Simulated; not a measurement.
**NH4O: geometry relaxation**

- system: NH4O, multiplicity 2
- method: UKS B3LYP-D4/def2-SVPD

The input holds or restrains some coordinates. It belongs to a series of runs on one base structure; here: pulled along the bonds that form and break, towards end B.

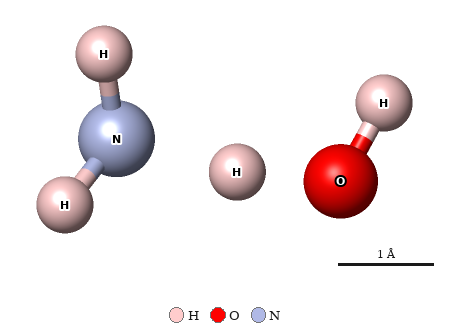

**Figure 1.** The structure as given in the input (ball-and-stick view, seen on its broad side).

### Input file
```yaml
crystal:
  periodic: [false, false, false]
  atoms:
    - { symbol: H, position_ang: [-0.1715, -0.4448, -0.149] }
    - { symbol: O, position_ang: [0.6328, -1.3587, 0.2157] }
    - { symbol: "N", position_ang: [-0.6925, 0.7865, -0.2041] }
    - { symbol: H, position_ang: [1.3757, -1.2743, -0.3841] }
    - { symbol: H, position_ang: [0.0922, 1.4259, -0.1285] }
    - { symbol: H, position_ang: [-1.2366, 0.8654, 0.65] }
magnetization:
  spin_polarized: true
  initial_magnetization: 1
basis:
  gaussian: { orbitals: def2-SVPD }
hamiltonian:
  xc: b3lyp
  dispersion: d4
relax:
  f_tol: 0.15
  max_steps: 25
  restrain:
    - { distance: [0, 2], at: 1.02, k: 30.0 }
    - { distance: [1, 0], at: 2.27, k: 30.0 }
output:
  orbitals: {}
```

Run as:
```bash
dft run input.yaml --threads 2 --pin off --max-ram 3072MiB --backend cpu --events-out ev --progress --plain --runs-dir out
```

### Output
```
The last accepted step is kept in [file] (removed where the run ends without a failure and the disk answers)
Engine: dft, aarch64-unknown-linux-gnu
Functional definition: B3LYP
  parameter a0 = 0.2
  parameter ax = 0.72
  parameter ac = 0.81
  exchange = (1 - a0 - ax)*slater_x + ax*b88_x + a0*exact_x
  correlation = (1 - ac)*vwn_rpa_c + ac*lyp_c
616 factors; their error is unknown
mean field evaluation 1: about -3591.3122 eV, gradient 4.0e1 eV
mean field evaluation 2: about -3567.0904 eV, gradient 8.3e1 eV
mean field evaluation 4: about -3597.3176 eV, gradient 6.4e0 eV
mean field evaluation 8: about -3597.5124 eV, gradient 2.0e-1 eV
mean field evaluation 16: about -3597.5085 eV, gradient 9.8e-4 eV
mean field -3597.50854593 eV, -132.2060005841 hartree, gradient 4.0e-5 eV, S^2 0.759992; 2 other end points of the search recorded, 0 dependent functions left out
the calculation of the forces begins
reference -3597.50876387 eV, -132.2060085933 hartree; 10, 9 occupied and 65, 66 virtual orbitals, 616 factors
relax step   1: F+E_penalty+E_count = -3597.56292223 eV  Δ(F+E_penalty+E_count) = +0.000e0 eV  max|allowed force component| = 1.870e0 eV/Å  E_restraint = 16.49187232 eV  max|allowed force component, restraints' pulls added| = 2.976e1 eV/Å  Δτ_max = 0.0000 Å  (47 SCF iters, accepted)
  distance H 0 - N 2 = 1.3381 Å
  distance O 1 - H 0 = 1.2709 Å
these checks for a lower state are left out or cut short: starts, cluster_reference, orbital_swaps, neighbouring_geometries, increment
616 factors; their error is unknown
mean field evaluation 32: about -3597.5384 eV, gradient 1.6e-5 eV
mean field -3597.53836052 eV, -132.2070962501 hartree, gradient 3.8e-6 eV, S^2 0.758870; 0 other end points of the search recorded, 0 dependent functions left out
the calculation of the forces begins
reference -3597.53858050 eV, -132.2071043342 hartree; 10, 9 occupied and 65, 66 virtual orbitals, 616 factors
relax step   2: F+E_penalty+E_count = -3597.59060545 eV  Δ(F+E_penalty+E_count) = -2.768e-2 eV  max|allowed force component| = 2.279e0 eV/Å  E_restraint = 6.41440242 eV  max|allowed force component, restraints' pulls added| = 1.932e1 eV/Å  Δτ_max = 0.1949 Å  (59 SCF iters, accepted)
  distance H 0 - N 2 = 1.1401 Å
  distance O 1 - H 0 = 1.6272 Å
these checks for a lower state are left out or cut short: starts, cluster_reference, orbital_swaps, neighbouring_geometries, increment
616 factors; their error is unknown
mean field -3597.50929256 eV, -132.2060280222 hartree, gradient 8.8e-7 eV, S^2 0.754462; 0 other end points of the search recorded, 0 dependent functions left out
the calculation of the forces begins
reference -3597.50951365 eV, -132.2060361470 hartree; 10, 9 occupied and 65, 66 virtual orbitals, 616 factors
relax step   3: F+E_penalty+E_count = -3597.55927225 eV  Δ(F+E_penalty+E_count) = +3.133e-2 eV  max|allowed force component| = 3.820e0 eV/Å  E_restraint = 1.16779232 eV  max|allowed force component, restraints' pulls added| = 5.799e0 eV/Å  Δτ_max = 0.1950 Å  (91 SCF iters, accepted)
  distance H 0 - N 2 = 0.9508 Å
  distance O 1 - H 0 = 1.9997 Å
these checks for a lower state are left out or cut short: starts, cluster_reference, orbital_swaps, neighbouring_geometries, increment
616 factors; their error is unknown
mean field evaluation 64: about -3597.5652 eV, gradient 5.9e-5 eV
mean field -3597.56516189 eV, -132.2080811823 hartree, gradient 3.2e-7 eV, S^2 0.754075; 0 other end points of the search recorded, 0 dependent functions left out
the calculation of the forces begins
reference -3597.56538827 eV, -132.2080895016 hartree; 10, 9 occupied and 65, 66 virtual orbitals, 616 factors
relax step   4: F+E_penalty+E_count = -3597.61115904 eV  Δ(F+E_penalty+E_count) = -5.189e-2 eV  max|allowed force component| = 1.970e0 eV/Å  E_restraint = 0.00185315 eV  max|allowed force component, restraints' pulls added| = 2.012e0 eV/Å  Δτ_max = 0.1944 Å  (88 SCF iters, accepted)
  distance H 0 - N 2 = 1.0276 Å
  distance O 1 - H 0 = 2.2619 Å
these checks for a lower state are left out or cut short: starts, cluster_reference, orbital_swaps, neighbouring_geometries, increment
616 factors; their error is unknown
mean field -3597.60475023 eV, -132.2095360270 hartree, gradient 2.7e-6 eV, S^2 0.754735; 0 other end points of the search recorded, 0 dependent functions left out
the calculation of the forces begins
reference -3597.60497688 eV, -132.2095443560 hartree; 10, 9 occupied and 65, 66 virtual orbitals, 616 factors
relax step   5: F+E_penalty+E_count = -3597.65223962 eV  Δ(F+E_penalty+E_count) = -4.108e-2 eV  max|allowed force component| = 1.511e0 eV/Å  E_restraint = 0.00915170 eV  max|allowed force component, restraints' pulls added| = 1.511e0 eV/Å  Δτ_max = 0.1915 Å  (58 SCF iters, accepted)
  distance H 0 - N 2 = 1.0385 Å
  distance O 1 - H 0 = 2.2864 Å
these checks for a lower state are left out or cut short: starts, cluster_reference, orbital_swaps, neighbouring_geometries, increment
616 factors; their error is unknown
mean field evaluation 96: about -3597.7022 eV, gradient 1.4e-5 eV
mean field -3597.70219823 eV, -132.2131171749 hartree, gradient 1.4e-5 eV, S^2 0.755038; 0 other end points of the search recorded, 0 dependent functions left out
the calculation of the forces begins
reference -3597.70242282 eV, -132.2131254283 hartree; 10, 9 occupied and 65, 66 virtual orbitals, 616 factors
relax step   6: F+E_penalty+E_count = -3597.75249393 eV  Δ(F+E_penalty+E_count) = -1.003e-1 eV  max|allowed force component| = 2.689e-1 eV/Å  E_restraint = 0.00002683 eV  max|allowed force component, restraints' pulls added| = 2.689e-1 eV/Å  Δτ_max = 0.2000 Å  (50 SCF iters, accepted)
  distance H 0 - N 2 = 1.0213 Å
  distance O 1 - H 0 = 2.2698 Å
these checks for a lower state are left out or cut short: starts, cluster_reference, orbital_swaps, neighbouring_geometries, increment
616 factors; their error is unknown
mean field -3597.72399051 eV, -132.2139180264 hartree, gradient 1.9e-5 eV, S^2 0.755635; 0 other end points of the search recorded, 0 dependent functions left out
the calculation of the forces begins
reference -3597.72420935 eV, -132.2139260685 hartree; 10, 9 occupied and 65, 66 virtual orbitals, 616 factors
relax step   7: F+E_penalty+E_count = -3597.77717675 eV  Δ(F+E_penalty+E_count) = -2.468e-2 eV  max|allowed force component| = 9.749e-1 eV/Å  E_restraint = 0.01743501 eV  max|allowed force component, restraints' pulls added| = 1.518e0 eV/Å  Δτ_max = 0.1982 Å  (51 SCF iters, accepted)
  distance H 0 - N 2 = 1.0421 Å
  distance O 1 - H 0 = 2.2959 Å
these checks for a lower state are left out or cut short: starts, cluster_reference, orbital_swaps, neighbouring_geometries, increment
616 factors; their error is unknown
mean field -3597.77776515 eV, -132.2158942081 hartree, gradient 1.5e-5 eV, S^2 0.755773; 0 other end points of the search recorded, 0 dependent functions left out
the calculation of the forces begins
reference -3597.77798114 eV, -132.2159021455 hartree; 10, 9 occupied and 65, 66 virtual orbitals, 616 factors
relax step   8: F+E_penalty+E_count = -3597.83255731 eV  Δ(F+E_penalty+E_count) = -5.538e-2 eV  max|allowed force component| = 4.855e-1 eV/Å  E_restraint = 0.00177878 eV  max|allowed force component, restraints' pulls added| = 6.351e-1 eV/Å  Δτ_max = 0.1999 Å  (56 SCF iters, accepted)
  distance H 0 - N 2 = 1.0264 Å
  distance O 1 - H 0 = 2.2788 Å
these checks for a lower state are left out or cut short: starts, cluster_reference, orbital_swaps, neighbouring_geometries, increment
616 factors; their error is unknown
mean field -3597.78910794 eV, -132.2163110477 hartree, gradient 1.5e-5 eV, S^2 0.755820; 0 other end points of the search recorded, 0 dependent functions left out
the calculation of the forces begins
reference -3597.78932317 eV, -132.2163189572 hartree; 10, 9 occupied and 65, 66 virtual orbitals, 616 factors
relax step   9: F+E_penalty+E_count = -3597.84453622 eV  Δ(F+E_penalty+E_count) = -1.198e-2 eV  max|allowed force component| = 3.064e-1 eV/Å  E_restraint = 0.00060278 eV  max|allowed force component, restraints' pulls added| = 3.219e-1 eV/Å  Δτ_max = 0.0462 Å  (53 SCF iters, accepted)
  distance H 0 - N 2 = 1.0207 Å
  distance O 1 - H 0 = 2.2763 Å
these checks for a lower state are left out or cut short: starts, cluster_reference, orbital_swaps, neighbouring_geometries, increment
616 factors; their error is unknown
mean field evaluation 128: about -3597.8011 eV, gradient 1.3e-3 eV
mean field -3597.80108698 eV, -132.2167512695 hartree, gradient 1.6e-5 eV, S^2 0.755944; 0 other end points of the search recorded, 0 dependent functions left out
the calculation of the forces begins
reference -3597.80130184 eV, -132.2167591652 hartree; 10, 9 occupied and 65, 66 virtual orbitals, 616 factors
relax step  10: F+E_penalty+E_count = -3597.85732957 eV  Δ(F+E_penalty+E_count) = -1.279e-2 eV  max|allowed force component| = 1.393e-1 eV/Å  E_restraint = 0.00027095 eV  max|allowed force component, restraints' pulls added| = 1.158e-1 eV/Å  Δτ_max = 0.1125 Å  (41 SCF iters, accepted)
  distance H 0 - N 2 = 1.0169 Å
  distance O 1 - H 0 = 2.2729 Å
```

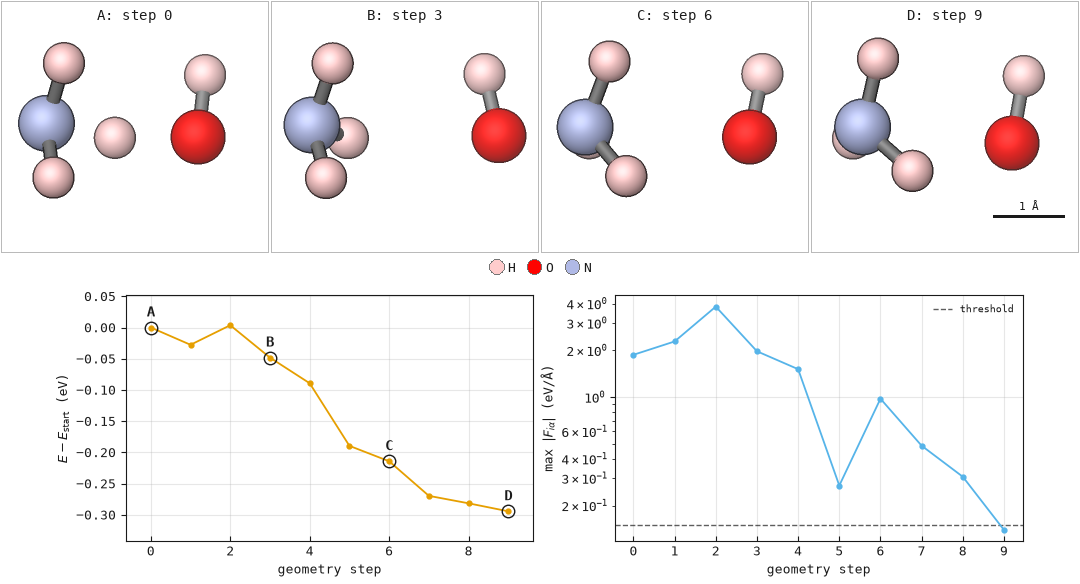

**Figure 2.** Frames of the restrained relaxation (ball-and-stick view, seen at a tilt) above the curves, on which the letters mark them (the first geometry is step 0 here and step 1 in the log).

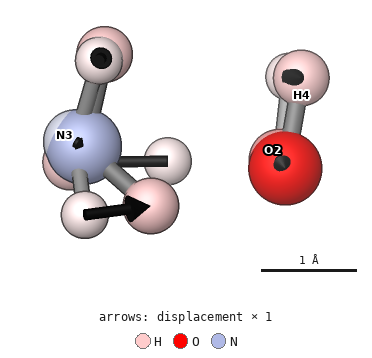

**Figure 3.** Start (faint) and end (solid) with the displacements as black arrows, at true length (ball-and-stick view, seen at a tilt). The two geometries are laid on each other by the best rigid fit. The atom that moves furthest after the best rigid fit is H1 (1.02 Å). Largest moves by element: H 1.02 Å, O 0.18 Å, N 0.10 Å. Among the contacts that change: H1–N3 1.338 → 1.017 Å, O2–H4 0.959 → 0.973 Å. New bonds form: H1–N3 (1.34 → 1.02 Å). Among the angles that change: H5–N3–H6 107.6° → 111.5°. The energy falls by 0.294 eV in 9 geometry steps. The largest force component goes from 1.9 to 0.14 eV/Å. (Atoms are counted from 1 in the order of the input.)

```
616 factors; their error is unknown
mean field -3597.80108698 eV, -132.2167512695 hartree, gradient 1.6e-5 eV, S^2 0.755944; 3 other end points of the search recorded, 0 dependent functions left out
the calculation of the forces begins
reference -3597.80130184 eV, -132.2167591652 hartree; 10, 9 occupied and 65, 66 virtual orbitals, 616 factors
Total energy: -3597.85754442 eV, -132.2188260420 hartree
Atom 0 at    -0.853204     0.017052    -0.773722 Å, force    -0.005126     0.065362     0.066765 eV/Å
Atom 1 at     0.583098    -1.329877     0.361489 Å, force    -0.061584     0.027603    -0.006829 eV/Å
Atom 2 at    -0.665465     0.750317    -0.094702 Å, force    -0.000896    -0.139268    -0.035448 eV/Å
Atom 3 at     1.414999    -1.047437    -0.055818 Å, force     0.043802     0.008263    -0.001030 eV/Å
Atom 4 at     0.204510     1.232161    -0.287022 Å, force     0.032634     0.037656    -0.016607 eV/Å
Atom 5 at    -0.683838     0.377784     0.849776 Å, force    -0.008830     0.000385    -0.006850 eV/Å
Dipole moment:     0.236027     0.255333    -0.182573 e Å
```

### Trajectory as extended XYZ (Å, eV, eV/Å), 10 frames, from step=1 to step=10
```
6
Properties=species:S:1:pos:R:3:forces:R:3 step=1 energy=-3597.56292
H    -0.1715   -0.4448   -0.1490    0.9237  -0.5794   0.2050
O     0.6328   -1.3587    0.2157   -1.8698   1.4263  -0.0615
N    -0.6925    0.7865   -0.2041    0.5034  -1.6630  -0.2446
H     1.3757   -1.2743   -0.3841    0.4027   0.1682  -0.3838
H     0.0922    1.4259   -0.1285    0.2058   0.4354   0.0752
H    -1.2366    0.8654    0.6500   -0.1658   0.2125   0.4098
6
Properties=species:S:1:pos:R:3:forces:R:3 step=2 energy=-3597.59060
H    -0.2950   -0.3026   -0.1989   -0.6520   2.0105  -0.0686
O     0.7276   -1.4778    0.2709   -0.6904   0.3119   0.2613
N    -0.6865    0.7682   -0.2029    0.8588  -2.2789   0.2001
H     1.3986   -1.2808   -0.3923    0.4757   0.0679  -0.3378
H     0.0926    1.4263   -0.1292   -0.0222  -0.1266  -0.0482
H    -1.2372    0.8666    0.6523    0.0301   0.0152  -0.0067
6
Properties=species:S:1:pos:R:3:forces:R:3 step=3 energy=-3597.55927
H    -0.4056   -0.1495   -0.2473    1.2230  -3.6348  -0.3945
O     0.8314   -1.6104    0.3309    0.2137   0.3373  -0.3979
N    -0.6877    0.7575   -0.2021   -1.0592   3.8199   0.5699
H     1.4065   -1.2787   -0.3999   -0.1961  -0.2376   0.3934
H     0.0899    1.4168   -0.1304   -0.0740  -0.3182  -0.1518
H    -1.2344    0.8642    0.6489   -0.1074   0.0334  -0.0192
6
Properties=species:S:1:pos:R:3:forces:R:3 step=4 energy=-3597.61116
H    -0.5221   -0.1285   -0.4014    0.0018   0.3439   0.1094
O     0.9356   -1.6904    0.3414   -1.7287  -0.7840   1.9324
N    -0.7520    0.8506   -0.1901   -0.0189  -0.1868   0.2683
H     1.4739   -1.3567   -0.3382    1.6565   0.9452  -1.9701
H     0.0825    1.4328   -0.1314   -0.0087  -0.2114  -0.1039
H    -1.2176    0.8922    0.7198    0.0981  -0.1070  -0.2361
6
Properties=species:S:1:pos:R:3:forces:R:3 step=5 energy=-3597.65224
H    -0.6755   -0.0967   -0.5115    0.0157   0.7201   0.3319
O     0.8557   -1.5676    0.3366    1.3733   0.3918  -1.2568
N    -0.7866    0.8785   -0.1726    0.2836  -0.4942   0.1772
H     1.6459   -1.4306   -0.3008   -1.5108  -0.2248   1.2310
H     0.1215    1.3535   -0.1340   -0.2763  -0.2672  -0.1260
H    -1.1609    0.8630    0.7824    0.1145  -0.1257  -0.3572
6
Properties=species:S:1:pos:R:3:forces:R:3 step=6 energy=-3597.75249
H    -0.6970   -0.0666   -0.5995   -0.0110   0.0611   0.0556
O     0.7873   -1.4970    0.3505    0.1193   0.2243  -0.2549
N    -0.7633    0.8503   -0.1544    0.1520  -0.2219   0.1869
H     1.5570   -1.3215   -0.2360   -0.2689  -0.0256   0.2244
H     0.1422    1.3137   -0.1843   -0.0404  -0.0116  -0.0416
H    -1.0261    0.7211    0.8237    0.0490  -0.0263  -0.1704
6
Properties=species:S:1:pos:R:3:forces:R:3 step=7 energy=-3597.77718
H    -0.7934   -0.0234   -0.7231    0.0213   0.7575   0.6733
O     0.7230   -1.3578    0.3685   -0.3160   0.0539   0.1210
N    -0.7416    0.8295   -0.1265    0.1331  -0.9749   0.1482
H     1.5263   -1.2753   -0.1707    0.1484   0.1171  -0.1305
H     0.1825    1.2502   -0.2133   -0.1026  -0.0092  -0.0227
H    -0.8967    0.5768    0.8651    0.1157   0.0557  -0.7893
6
Properties=species:S:1:pos:R:3:forces:R:3 step=8 energy=-3597.83256
H    -0.8130   -0.0166   -0.7412    0.0338   0.3062   0.3075
O     0.6365   -1.3931    0.3529   -0.0424   0.1912  -0.0898
N    -0.6957    0.7851   -0.1111    0.1360  -0.4855   0.1017
H     1.4501   -1.1036   -0.1022   -0.0643  -0.0247   0.0616
H     0.1999    1.2428   -0.2634   -0.0926  -0.0301  -0.0066
H    -0.7777    0.4853    0.8650    0.0294   0.0429  -0.3744
6
Properties=species:S:1:pos:R:3:forces:R:3 step=9 energy=-3597.84454
H    -0.8351   -0.0079   -0.7475    0.0207   0.1454   0.1651
O     0.6204   -1.3741    0.3465   -0.1013   0.1430  -0.0405
N    -0.6799    0.7710   -0.1064    0.0886  -0.3064   0.1170
H     1.4355   -1.0629   -0.0860    0.0184  -0.0112   0.0182
H     0.2193    1.2143   -0.2694   -0.0548  -0.0032  -0.0035
H    -0.7600    0.4595    0.8627    0.0283   0.0324  -0.2562
6
Properties=species:S:1:pos:R:3:forces:R:3 step=10 energy=-3597.85733
H    -0.8532    0.0171   -0.7737   -0.0051   0.0654   0.0668
O     0.5831   -1.3299    0.3615   -0.0616   0.0276  -0.0068
N    -0.6655    0.7503   -0.0947   -0.0009  -0.1393  -0.0354
H     1.4150   -1.0474   -0.0558    0.0438   0.0083  -0.0010
H     0.2045    1.2322   -0.2870    0.0326   0.0377  -0.0166
H    -0.6838    0.3778    0.8498   -0.0088   0.0004  -0.0069
```

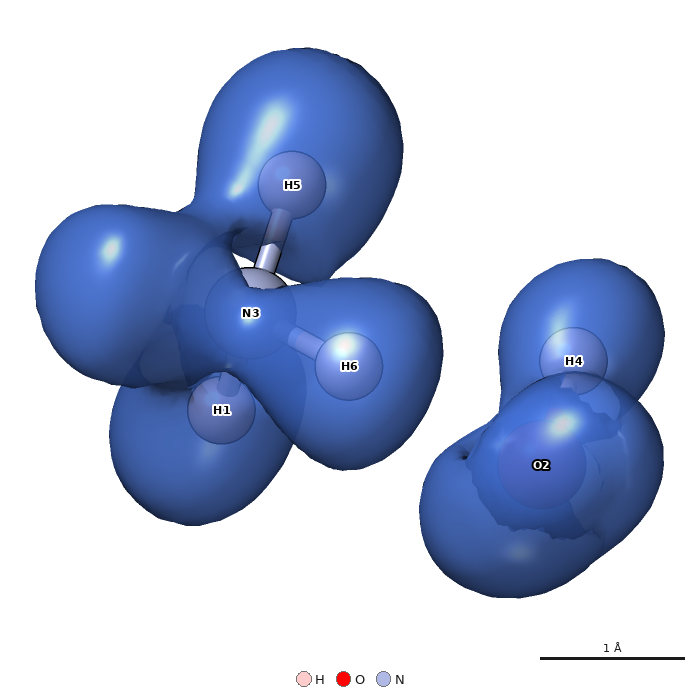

**Figure 4.** Isosurface of the electron localisation function at 0.8 (blue), seen at a tilt. Only the valence region is drawn (cores and ρ < 0.01 e/Å³ removed). Values along the shortest contacts: N3···O2 (2.47 Å): the ELF is only about 0.10 between them. O–H (0.97 Å): the ELF climbs to about 1 towards the hydrogen, as it does in any bond to H (a covalent bond by its length).

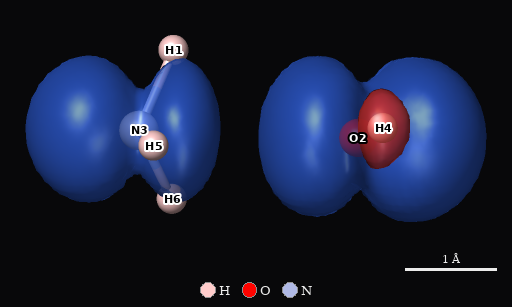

**Figure 5.** Isosurfaces of the spin density (α minus β) at +0.015 (blue) and −0.015 e/Å³ (red), seen from the side. The unpaired spin (1 electron) lies mostly on O2 (about 0.8) and N3 (about 0.2), in electrons by Hirshfeld's partition.

### Key numbers

```csv
quantity,value
outcome,converged under the restraints of the input
total energy,−3597.8575 eV
mean-field energy,−3597.8013 eV
⟨S²⟩,0.756
"largest force (length of the vector) at the end, held atoms and coordinates included",0.144 eV/Å
hardware,"2 threads of Arm Neoverse N1, 24 GiB of memory available, shared host"
wall time,32 s (CPU time 62 s)
peak memory,0.16 GiB
```
